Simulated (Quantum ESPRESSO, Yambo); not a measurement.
Two runs on TeWSe (2H monolayer (Janus)).

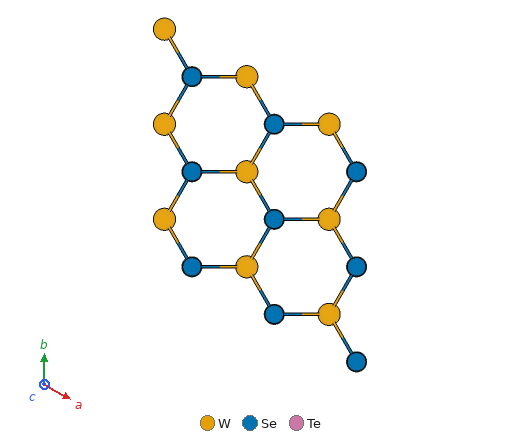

The structure (tungsten orange, selenium blue, tellurium pink). 3×3×1 cells are drawn.

The cell holds 3 atoms: 1 W, 1 Se and 1 Te. Cell: a = 3.440 Å, b = 3.440 Å, c = 17.000 Å, α = 90.0°, β = 90.0°, γ = 120.0°. Vacuum lies along c.

```xyz
3
Lattice="3.4402 0.0000 0.0000 -1.7201 2.9793 0.0000 0.0000 0.0000 17.0000" Properties=species:S:1:pos:R:3
W     0.0000    1.9862    8.5848
Se    1.7201    0.9931   10.2074
Te    1.7201    0.9931    6.7078
```

The structure was relaxed with PBE. The runs that relaxed it are not among those shown. Spin-orbit coupling is left out unless a run names it.

The first (Yambo, G0W0 on PBE, norm-conserving files, 9×9×1 mesh, 78 bands, screening to 81.6 eV, Godby-Needs plasmon pole) moved the gap on the mesh from 1.34 eV to 2.19 eV.

Question: What gap does the second give (Yambo, G0W0 on PBE, norm-conserving files, 9×9×1 mesh, 138 bands, screening to 108.8 eV, Godby-Needs plasmon pole)?

2.18 eV, that is −0.01 eV from the first. More bands and a higher cutoff deepen the correlation part, unequally for the two edges.

In the G0W0 run levels were corrected at 2 k points alone, so a gap called «on the mesh» is the least over those, and an edge elsewhere would be missed.

The many-body steps are scalar-relativistic: spin-orbit coupling is not in them.

Wall times in the study that this comes from, which may hold more runs than are used here (PBE, TeWSe, 3 atoms, cutoff 104 Ry), all on 4 MPI ranks of Arm Neoverse V2, shared host:

| program | run | k-mesh | bands | wall time |
| --- | --- | --- | --- | --- |
| Quantum ESPRESSO's pw.x | SCF | 12×12×1 | – | 1.8 min |
| Quantum ESPRESSO's pw.x | states at fixed density | 9×9×1 | 262 | 5.2 min |

Each time is that of one step. Some steps read the files of earlier runs, which need not all be listed here.

[Paths, hosts, dates, memory and timing lines, banners, echoed tables and standing remarks are left out of the program output.]

[Logs are printed without paths, hosts, clocks, repeated set-up lines and the standing remarks that a program may print on its own settings, such as how far it seeks lower states.]

[Runs of the session that timed out or met a known fault of the program may be left out.]

[Hosts, paths, dates, database ids (printed as entryN), source tags and the programs' standing remarks are cut or masked in the printed files.]

[This study's Quantum ESPRESSO runs used version 7.5.]
